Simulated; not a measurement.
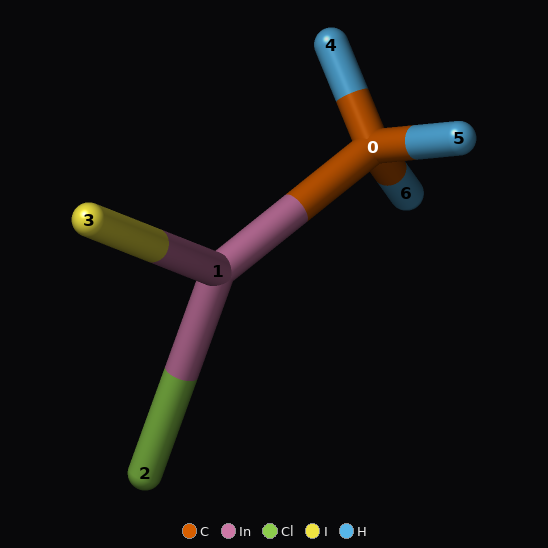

The picture shows the input geometry. Atoms are numbered from 0, in the order of the input.

Input:

```yaml
crystal:
  periodic: [false, false, false]
  atoms:
    - {symbol: C, position_ang: [-0.310726, 1.034291, 0.416142]}
    - {symbol: In, position_ang: [0.305078, -0.858281, -0.346223]}
    - {symbol: Cl, position_ang: [2.560956, -1.390139, -0.590229]}
    - {symbol: I, position_ang: [-1.296106, -2.828549, -1.107587]}
    - {symbol: H, position_ang: [-0.932088, 1.529920, -0.329332]}
    - {symbol: H, position_ang: [-0.896164, 0.876267, 1.321584]}
    - {symbol: H, position_ang: [0.569059, 1.636491, 0.635644]}
basis:
  gaussian: {orbitals: def2-SVP}
hamiltonian: {xc: {name: PBE}}
md: {timestep: 1 fs, n_steps: 20, ensemble: nve, temperature: 300, initial_velocities: maxwell_boltzmann, seed: 186}
```

It was started with:

```sh
dft run in.yaml --threads 4 --pin off --events-out ev --progress --plain --max-ram 10444MiB
```

Output (its end):

```
mean field -26874.25782713 eV, -987.6107591209 hartree, gradient 1.7e-5 eV, S^2 0.000000; 1 other end points of the search recorded, 0 dependent functions left out
the calculation of the forces begins
reference -26874.25786951 eV, -987.6107606784 hartree; 36, 36 occupied and 63, 63 virtual orbitals, 1159 factors
md step    18: t =    18.00 fs  T =   202.3 K  F+E_penalty+E_count = -26874.25782713 eV  E_kin = 0.130736 eV  conserved = -26874.12709092 eV  (27 SCF iters)
these checks for a lower state are left out or cut short: starts, cluster_reference, orbital_swaps, neighbouring_geometries, increment
1159 factors; their error is unknown
mean field -26874.26470744 eV, -987.6110119674 hartree, gradient 1.7e-5 eV, S^2 0.000000; 0 other end points of the search recorded, 0 dependent functions left out
the calculation of the forces begins
reference -26874.26474985 eV, -987.6110135262 hartree; 36, 36 occupied and 63, 63 virtual orbitals, 1159 factors
md step    19: t =    19.00 fs  T =   213.2 K  F+E_penalty+E_count = -26874.26470744 eV  E_kin = 0.137762 eV  conserved = -26874.12694495 eV  (27 SCF iters)
these checks for a lower state are left out or cut short: starts, cluster_reference, orbital_swaps, neighbouring_geometries, increment
1159 factors; their error is unknown
mean field -26874.27705552 eV, -987.6114657512 hartree, gradient 1.6e-5 eV, S^2 0.000000; 0 other end points of the search recorded, 0 dependent functions left out
the calculation of the forces begins
reference -26874.27709797 eV, -987.6114673113 hartree; 36, 36 occupied and 63, 63 virtual orbitals, 1159 factors
1159 factors; their error is unknown
mean field -26874.27705552 eV, -987.6114657512 hartree, gradient 1.5e-5 eV, S^2 0.000000; 1 other end points of the search recorded, 0 dependent functions left out
the calculation of the forces begins
reference -26874.27709797 eV, -987.6114673113 hartree; 36, 36 occupied and 63, 63 virtual orbitals, 1159 factors
md step    20: t =    20.00 fs  T =   231.6 K  F+E_penalty+E_count = -26874.27705552 eV  E_kin = 0.149699 eV  conserved = -26874.12735690 eV  (26 SCF iters)
Total energy: -26874.27709797 eV, -987.6114673113 hartree
Atom 0 at    -0.409278     1.028103     0.416353 Å, force     0.014906    -0.867025     0.640136 eV/Å
Atom 1 at     0.332665    -0.831199    -0.334733 Å, force    -0.384784    -0.347598     0.009999 eV/Å
Atom 2 at     2.566385    -1.421335    -0.606274 Å, force     0.657207    -0.122570    -0.072813 eV/Å
Atom 3 at    -1.310726    -2.842232    -1.112686 Å, force    -0.005664     0.033782     0.004451 eV/Å
Atom 4 at    -0.911816     1.409492    -0.456406 Å, force    -0.820804     0.586888    -0.529747 eV/Å
Atom 5 at    -1.070328     0.761970     1.270944 Å, force    -0.024780     0.302722    -0.321909 eV/Å
Atom 6 at     0.404577     1.679857     0.708283 Å, force     0.563918     0.413802     0.269882 eV/Å
Dipole moment:    -0.233115     0.614349     0.239127 e Å
```

The calculation finished and met its thresholds.

Cost: the run behind this (7 atoms in its input) took 21 s (wall time) on 4 threads of Arm Neoverse V1. The host was shared, and the program was a development build.
